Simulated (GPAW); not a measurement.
# A GW chain in GPAW: PbS (honeycomb monolayer), part 2 of 2

Wanted: ground state, empty states, screening and self-energy for PbS (honeycomb monolayer).

GPAW 26.7.0; PBE and many-body steps on it, plane waves. Known limits of the many-body steps: not at the basis limit; no spin-orbit coupling.

So far. Step 3 (Ground state): The gap is indirect, with the least direct gap 0.12 eV higher. Step 4 (Empty states on the mesh, 6×6×1 mesh, 261 bands): On this mesh the gap is 2.114 eV.

### Step 5. Screening and self-energy, 6×6×1 mesh, 116 bands, screening to 48 eV

G0W0 replaces the xc potential by the self-energy, built once from these orbitals. Only a window of levels is corrected, while the sums run over the empty bands that the input names.

This step: G0W0 on PBE, plane waves, PAW.

File run.py:

```python
import json
import numpy as np
from gpaw.mpi import world
from gpaw.response.g0w0 import G0W0

gw = G0W0('full.gpw',
    filename='gw',
    kpts=[0, 1],
    bands=(8, 12),
    ecut=48,
    nbands=116,
    truncation='2D',
    integrate_gamma='sphere',
    q0_correction=True,
    frequencies={'type': 'nonlinear', 'domega0': 0.15, 'omega2': 15.0},
    eta=0.1,
    nblocksmax=True)
gw.calculate()
res = {mode: {k: v for k, v in r.items() if k != 'sigma_eskwn'}
       for mode, r in gw.all_results.items()}

if world.rank == 0:
    with open('result.json', 'w') as f:
        json.dump(res, f, default=lambda x: x.tolist())
```

Command:

```console
$ mpirun -n 4 gpaw python run.py
```

Numbers of over 12 decimals in the logs are rounded to 6 here.

The log of the run:

```text
Using integrator: PointIntegrator
NonLinearFrequencyDescriptor(from 0.000 to 62.662 eV, 154 points)
Nonperiodic BCs:  [False False  True]
Using integrator: PointIntegrator
NonLinearFrequencyDescriptor(from 0.000 to 62.662 eV, 154 points)
Nonperiodic BCs:  [False False  True]
Applying analytical 2D correction to W:
    Evaluating Gamma point contribution to W on a 19x19x1 grid
  ___  _ _ _
 |   || | | |
 | | || | | |
 |__ ||_____|
 |___|

BZ k-points: Symmetries present (total): 6

  [... matrices ...]
36 k-points: 6 x 6 x 1 Monkhorst-Pack grid + [1/12,1/12,0.000000]
7 k-points in the irreducible part of the Brillouin zone
       k-points in crystal coordinates                weights
   0:     0.00000000    0.00000000    0.00000000          1/36
   1:     0.16666667    0.00000000    0.00000000          6/36
   2:     0.33333333   -0.16666667    0.00000000          6/36
   3:     0.33333333    0.00000000    0.00000000          6/36
   4:     0.33333333    0.33333333    0.00000000          2/36
   5:     0.50000000    0.33333333    0.00000000         12/36
   6:     0.50000000    0.50000000    0.00000000          3/36

Distributing spins, k-points and bands (1 x 2 x 4) over 1 process
Number of blocks: 4

Quasi particle states:
k-points (IBZ indices): [0, 1]
Band range: (8, 12)
  [... matrices ...]
Computational parameters:
Plane wave cut-off: 48 eV
Number of bands: 116
Coulomb cutoff: 2D
Broadening: 0.1 eV

fxc modes: GW
Kernel: RPA
Using full-frequency real axis integration
Summing all q:

Calculating screened Coulomb potential
2D Coulomb truncation
NonLinearFrequencyDescriptor(from 0.000 to 62.662 eV, 154 points)
Removing empty qpoint cache files...

Calculating chi0 body with:
    Ground state adapter containing:
    Number of spins: 1
    Number of kpoints: 36
    Number of irreducible kpoints: 7
    Number of completely occupied states: 10
    Number of partially occupied states: 10
    Occupied states memory: 3.41796875 M / cpu

    Linear response parametrization:
    q_c: [1.3877787807814457e-17, 1.3877787807814457e-17, 0.0]
    Number of frequency points: 154
    Planewave cutoff: 48.0
    Number of bands: 116
    Number of planewaves: 109
    Broadening (eta): 0.1
    comm.size: 4
    kncomm.size: 1
    blockcomm.size: 4

    Memory estimate of potentially large arrays:
        chi0_wGG: 6.979652 M / cpu
Integrating chi0 body.

Symmetries of q_c:
    Direct symmetries (Uq -> q): 6
    Indirect symmetries (TUq -> q): 6
In total 12 allowed symmetries.

  [... matrices ...]
7 groups of equivalent kpoints. 80.555556% reduction.

Integral kind: spectral function
Integrating chi0 head and wings.

Symmetries of q_c:
    Direct symmetries (Uq -> q): 6
    Indirect symmetries (TUq -> q): 6
In total 12 allowed symmetries.

  [... matrices ...]
7 groups of equivalent kpoints. 80.555556% reduction.

Integral kind: spectral function wings

Calculating chi0 body with:
    Ground state adapter containing:
    Number of spins: 1
    Number of kpoints: 36
    Number of irreducible kpoints: 7
    Number of completely occupied states: 10
    Number of partially occupied states: 10
[... the further q-points ...]

Results:
f:      Occupation numbers
eps:     KS-eigenvalues [eV]
vxc:     KS vxc [eV]
exx:     Exact exchange [eV]
sigma:   Self-energies [eV]
dsigma:  Self-energy derivatives
Z:       Renormalization factors
qp:      QP-energies [eV]

k-point 0 (0): (0.000, 0.000, 0.000)                GW
band       f     eps     vxc     exx   sigma  dsigma       Z      qp
                                                                   GW
   8   1.000  -2.467 -15.410 -17.904   1.859  -0.370   0.730  -2.931
   9   1.000  -2.182 -13.287 -15.796   1.602  -0.378   0.726  -2.840
  10   0.000   0.043 -10.390  -7.068  -2.333  -0.265   0.791   0.825
  11   0.000   3.114  -3.017  -1.388  -1.448  -0.161   0.861   3.269

k-point 1 (1): (0.167, 0.000, 0.000)                GW
band       f     eps     vxc     exx   sigma  dsigma       Z      qp
                                                                   GW
   8   1.000  -2.729 -15.110 -17.705   1.904  -0.385   0.722  -3.228
   9   1.000  -2.071 -13.465 -15.847   1.514  -0.362   0.734  -2.708
  10   0.000   0.704 -11.258  -7.806  -2.290  -0.284   0.779   1.608
  11   0.000   2.204 -11.308  -7.287  -2.794  -0.326   0.754   3.129
```

Wall time 31 s (4 MPI ranks of Arm Neoverse V1, shared host); peak memory 1.5 GiB.

Numbers from this step:

```yaml
g0w0_gap_on_the_points_computed: 3.533 eV
least_direct_g0w0_gap_on_the_computed_points: 3.665 eV
z_at_the_valence_top: 0.7341
z_at_the_conduction_bottom: 0.7906
starting_gap_on_the_mesh: 2.114 eV
k_of_the_valence_top: 0.1667, 0, 0
k_of_the_conduction_bottom: 0, 0, 0
```

The gap on the mesh goes from 2.11 eV to 3.53 eV, a correction of +1.42 eV.

Limits: finite bands, cutoff and mesh; no spin-orbit coupling. v1 is the top filled band, c1 the lowest empty one. The levels before and after the correction (eV, zero at the valence-band top of each column):

```
           conduction bottom  valence top
Kohn-Sham               2.11         0.00
     G0W0               3.53         0.00
```

```
                    level  energy (eV)
Kohn-Sham            Γ v2       -0.397
Kohn-Sham            Γ v1       -0.111
Kohn-Sham            Γ c1        2.114
Kohn-Sham            Γ c2        5.184
Kohn-Sham  (0.167 0 0) v2       -0.658
Kohn-Sham  (0.167 0 0) v1        0.000
Kohn-Sham  (0.167 0 0) c1        2.775
Kohn-Sham  (0.167 0 0) c2        4.274
     G0W0            Γ v2       -0.223
     G0W0            Γ v1       -0.132
     G0W0            Γ c1        3.533
     G0W0            Γ c2        5.977
     G0W0  (0.167 0 0) v2       -0.520
     G0W0  (0.167 0 0) v1        0.000
     G0W0  (0.167 0 0) c1        4.316
     G0W0  (0.167 0 0) c2        5.837
```

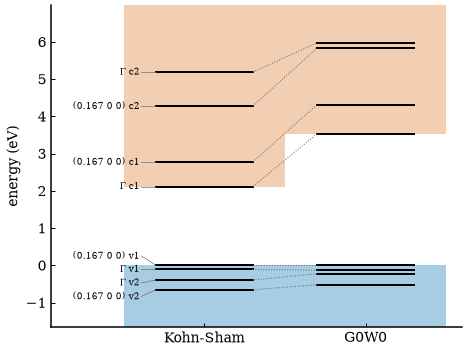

Levels before and after the correction. Shaded: valence and conduction bands.

### Step 6. Where the time went

Times are wall times on 4 MPI ranks of Arm Neoverse V1, shared host, good to a factor of about two.

```
                     step   time  share  memory (GiB)
               relaxation   88 s   44 %           1.1
             ground state  6.1 s    3 %           0.7
 empty states on the mesh   76 s   38 %           4.1
screening and self-energy   31 s   15 %           1.5
```

### Step 7. What came out

* PBE gap: 2.10 eV, indirect
* G0W0 gap on the mesh: 3.53 eV
* GW settings: 6×6×1 mesh, 116 bands, screening to 48 eV, full frequency, Hilbert transform
* known limits: not at the basis limit; no spin-orbit coupling

In words: G0W0 moves the gap on the mesh from 2.11 eV to 3.53 eV (+1.42 eV), with Z of 0.73 and 0.79 at the edges. Only 2 of the mesh's irreducible points were corrected, so a valley elsewhere could overtake. Bands and cutoff are finite, so the gap is not at the basis limit. The miss can reach some tenths of an eV and take either sign; the mesh is an error of its own. These stock PAW sets were not made for GW. In the G0W0 run levels were corrected at 2 k points alone, so a gap called «on the mesh» is the least over those, and an edge elsewhere would be missed. Where an edge is built on 6p states of lead, bismuth or thallium, scalar-relativistic gaps usually stand too wide, by a few tenths to over one eV. The many-body steps are scalar-relativistic: spin-orbit coupling is not in them.

[Paths, hosts, dates, memory and timing lines, banners, echoed tables and standing remarks are left out of the program output.]

[Logs are printed without paths, hosts, clocks, repeated set-up lines and the standing remarks that a program may print on its own settings, such as how far it seeks lower states.]

[Runs of the session that timed out or met a known fault of the program may be left out.]

[Hosts, paths, dates, database ids (printed as entryN), source tags and the programs' standing remarks are cut or masked in the printed files.]
